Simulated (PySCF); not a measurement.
# Run report: CH$_{5}$P$_{2}$ (charge −1), frequency calculation

- system: CH$_{5}$P$_{2}$, charge −1
- method: HF/6-31+G**, RHF (PySCF 2.14.0)

The geometry was optimised with HF/6-31+G** saddle symmetrised.

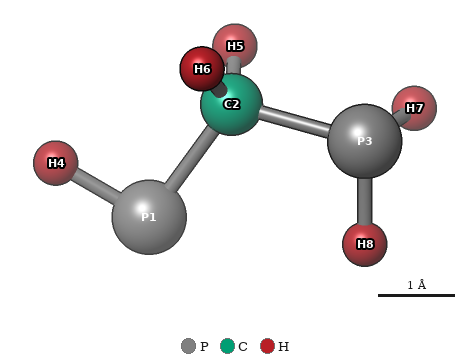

Fig. 1: The structure as given in the input (ball-and-stick view, seen on its broad side; atoms are numbered from 1 in the order of the input). Bond lengths as drawn: C–H 1.09 Å, C–P 1.86 to 1.92 Å and H–P 1.40 to 1.43 Å.

## Results in brief

| quantity | value |
| --- | --- |
| outcome | converged |
| total energy | −722.186378 hartree |
| basis functions | 87 |
| HOMO | −1.38 eV |
| LUMO | 4.95 eV |
| zero-point energy | 0.055758 hartree |
| wavenumbers, lowest and highest | 176i and 3202 cm⁻¹ |
| hardware | 1 thread of AMD EPYC (Zen 3), 192 GiB of memory available, shared host |
| wall time | 82 s |
| peak memory | 0.18 GiB |

## The input (calc.py)
```python
import numpy
from pyscf import gto, scf, symm
from pyscf.hessian import thermo

molecule = gto.Mole()
molecule.atom = 'mol.xyz'
molecule.verbose = 4
molecule.charge = -1
molecule.basis = '6-31+g**'
molecule.max_memory = 1860
molecule.build()

myscf = scf.RHF(molecule)
myscf.kernel()

etot = myscf.e_tot
print('Final energy', etot)
hess = myscf.Hessian().kernel()
modes = thermo.harmonic_analysis(molecule, hess)
print('frequencies (1/cm)', numpy.round(modes['freq_wavenumber'], 1))
symm.geom.TOLERANCE = 1e-3  # for the symmetry number
th = thermo.thermo(myscf, modes['freq_au'], 298.15, 101325)
thermo.dump_thermo(molecule, th)
```

## File mol.xyz
```
8

P     -1.513004     0.521346     0.004050
C      0.325745     0.569829    -0.530908
P      1.347406    -0.760711     0.276130
H     -1.852730     1.772913    -0.587542
H      0.445340     0.455507    -1.604941
H      0.785233     1.514791    -0.257637
H      1.466415    -1.680055    -0.787897
H      0.362895    -1.497686     0.954495
```

Launched with:
```bash
OMP_NUM_THREADS=1 python calc.py
```

## What the program printed
```
PySCF version 2.14.0

[INPUT] num. atoms = 8
[INPUT] num. electrons = 42
[INPUT] charge = -1
[INPUT] spin (= nelec alpha-beta = 2S) = 0
[INPUT] symmetry False subgroup None
[INPUT] Mole.unit = angstrom
[INPUT] Symbol           X                Y                Z      unit          X                Y                Z       unit  Magmom
[INPUT]  1 P     -1.513004000000   0.521346000000   0.004050000000 AA   -2.859163185371   0.985201156137   0.007653390804 Bohr   0.0
[INPUT]  2 C      0.325745000000   0.569829000000  -0.530908000000 AA    0.615568836446   1.076820747835  -1.003270717341 Bohr   0.0
[INPUT]  3 P      1.347406000000  -0.760711000000   0.276130000000 AA    2.546228318596  -1.437535449944   0.521810074776 Bohr   0.0
[INPUT]  4 H     -1.852730000000   1.772913000000  -0.587542000000 AA   -3.501152282765   3.350320012681  -1.110293466679 Bohr   0.0
[INPUT]  5 H      0.445340000000   0.455507000000  -1.604941000000 AA    0.841570632314   0.860783477822  -3.032898936086 Bohr   0.0
[INPUT]  6 H      0.785233000000   1.514791000000  -0.257637000000 AA    1.483875313971   2.862540125956  -0.486863369555 Bohr   0.0
[INPUT]  7 H      1.466415000000  -1.680055000000  -0.787897000000 AA    2.771122734954  -3.174843824206  -1.488909544366 Bohr   0.0
[INPUT]  8 H      0.362895000000  -1.497686000000   0.954495000000 AA    0.685772161974  -2.830216360595   1.803734137267 Bohr   0.0

nuclear repulsion = 136.222815115812
number of shells = 43
number of NR pGTOs = 176
number of NR cGTOs = 87
basis = 6-31+g**
ecp = {}

******** <class 'pyscf.scf.hf.RHF'> ********
method = RHF
initial guess = minao
damping factor = 0
level_shift factor = 0
DIIS = <class 'pyscf.scf.diis.CDIIS'>
diis_start_cycle = 1
diis_space = 8
diis_damp = 0
SCF conv_tol = 1e-09
SCF conv_tol_grad = None
SCF max_cycles = 50
direct_scf = True
direct_scf_tol = 1e-13
Set gradient conv threshold to 3.16228e-05
Initial guess from minao.
init E= -722.110497938721
  HOMO = -0.16153773981744  LUMO = 0.0270413726060279  gap/eV = 5.13150
cycle= 1 E= -722.129571948361  delta_E= -0.0191  |g|= 0.328  |ddm|= 2.48
  HOMO = 0.0065337898940121  LUMO = 0.176533313909819  gap/eV = 4.62592
cycle= 2 E= -722.179598955511  delta_E= -0.05  |g|= 0.128  |ddm|=  1.1
  HOMO = -0.0518278136763399  LUMO = 0.1818610604972  gap/eV = 6.35900
cycle= 3 E= -722.185525627653  delta_E= -0.00593  |g|= 0.0329  |ddm|= 0.258
  HOMO = -0.0512528133980128  LUMO = 0.182047228897752  gap/eV = 6.34842
cycle= 4 E= -722.186329520272  delta_E= -0.000804  |g|= 0.00782  |ddm|= 0.134
  HOMO = -0.0501904224331398  LUMO = 0.182090543799983  gap/eV = 6.32069
cycle= 5 E= -722.186371363054  delta_E= -4.18e-05  |g|= 0.00289  |ddm|= 0.0309
  HOMO = -0.0506249055612908  LUMO = 0.182042137797672  gap/eV = 6.33119
cycle= 6 E= -722.186377170375  delta_E= -5.81e-06  |g|= 0.000878  |ddm|= 0.0113
  HOMO = -0.050599452685117  LUMO = 0.182044773462429  gap/eV = 6.33057
cycle= 7 E= -722.186377972232  delta_E= -8.02e-07  |g|= 0.00022  |ddm|= 0.00495
  HOMO = -0.05062256353738  LUMO = 0.182052895654231  gap/eV = 6.33142
cycle= 8 E= -722.186378037991  delta_E= -6.58e-08  |g|= 5.63e-05  |ddm|= 0.00144
  HOMO = -0.0506230534269054  LUMO = 0.182051881783021  gap/eV = 6.33141
cycle= 9 E= -722.186378042982  delta_E= -4.99e-09  |g|= 1.78e-05  |ddm|= 0.000505
  HOMO = -0.0506227881387993  LUMO = 0.182051657517819  gap/eV = 6.33139
cycle= 10 E= -722.186378043505  delta_E= -5.23e-10  |g|= 6.52e-06  |ddm|= 0.00021
  HOMO = -0.0506223876032772  LUMO = 0.182051436816703  gap/eV = 6.33138
```

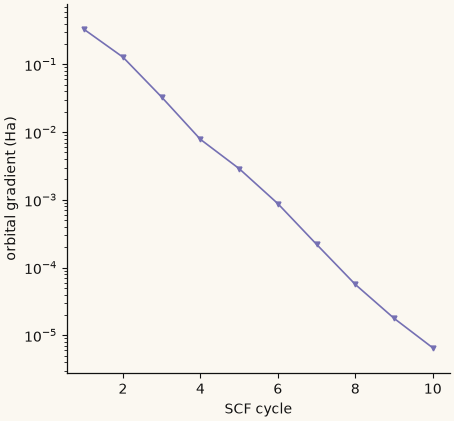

Fig. 2: Convergence of the self-consistent field: orbital gradient against the SCF cycle. The residual falls at every step.

```
Extra cycle  E= -722.186378043571  delta_E= -6.59e-11  |g|= 3.8e-06  |ddm|= 7.69e-05
converged SCF energy = -722.186378043571
Final energy -722.1863780435708
frequencies (1/cm) [   0. +175.9j  222.6  +0.j   245.9  +0.j   608.1  +0.j   756.2  +0.j
  787.7  +0.j   889.3  +0.j   923.8  +0.j   980.5  +0.j  1163.1  +0.j
 1217.9  +0.j  1266.6  +0.j  1584.7  +0.j  2390.4  +0.j  2508.   +0.j
 2557.   +0.j  3170.8  +0.j  3202.2  +0.j ]
temperature 298.1500 [K]
pressure 101325.00 [Pa]
Rotational constants [GHz] 23.10982 3.01137 2.76193
Symmetry number 1
Zero-point energy (ZPE) 0.05576 [Eh]   146392.405 [J/mol]
                           tot       elec      trans        rot        vib
Entropy [J/mol/K]       288.869      0.000    163.240    104.301     21.328
Cv [J/mol/K]             58.499      0.000     12.472     12.472     33.556
Cp [J/mol/K]             66.813      0.000     20.786     12.472     33.556
Internal energy [J/mol]                      3718.434   3718.434 150448.152
Internal energy [Eh]   -722.12624  -722.18638
Enthalpy [J/mol]                             6197.391   3718.434 150448.152
Enthalpy [Eh]          -722.12530
Gibbs free energy [J/mol]                  -42472.612 -27378.920 144089.171
Gibbs free energy [Eh] -722.15810
```

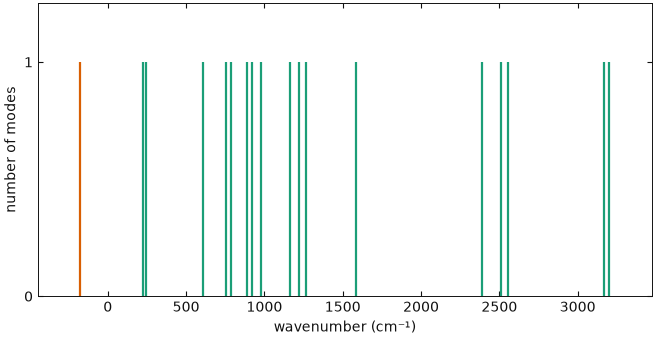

Fig. 3: Harmonic vibrational wavenumbers from the force constants; neighbouring modes closer than 15 cm⁻¹ are counted in one stick, and imaginary ones are drawn at negative wavenumbers. 18 modes from 176i to 3202 cm⁻¹, 1 imaginary beyond 8i (176i cm⁻¹): a first-order saddle point, if the geometry is stationary.

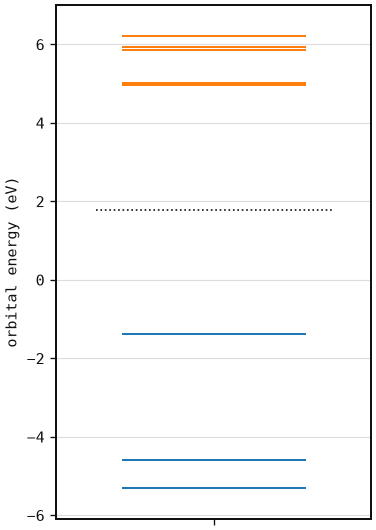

Fig. 4: Orbital energies near the frontier; the dotted line parts filled from empty levels, and levels within 0.02 eV of each other stand side by side. Highest filled −1.38 eV, lowest empty 4.95 eV, 6.33 eV apart.
